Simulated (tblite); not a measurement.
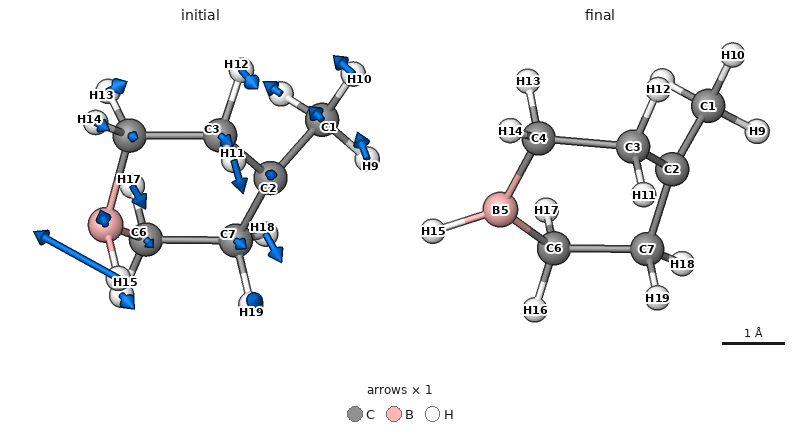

The structure of C₆H₁₂B (multiplicity 2) before (left) and after (right) a relaxation, at one scale. The blue arrows give the displacements, at their true length.

The picture is a ball-and-stick view, seen from a free direction.

Theory: GFN2-xTB geometry optimisation, gas phase in tblite. 

Q: Summarise the run.

A: An H atom moves most after the best rigid fit: 1.80 Å. Largest moves by element: H 1.80 Å, C 0.39 Å, B 0.35 Å. Some distances before and after: C–C 1.490 → 1.559 Å, B–C 1.607 → 1.574 Å, C–H 1.125 → 1.094 Å, C–C 1.510 → 1.484 Å. Bond angles that change, for instance: C–C–C 109.7° → 119.9°, C–B–C 108.7° → 118.0°, C–C–C 112.4° → 120.8°. After 99 geometry steps the energy has fallen by 27.8 kcal/mol.

Timing: the GFN2-xTB geometry optimisation behind this (19 atoms in its input) took 0.63 s of wall time on one thread of Arm Neoverse V1, with a peak memory of 0.18 GiB. The host was shared with other jobs.
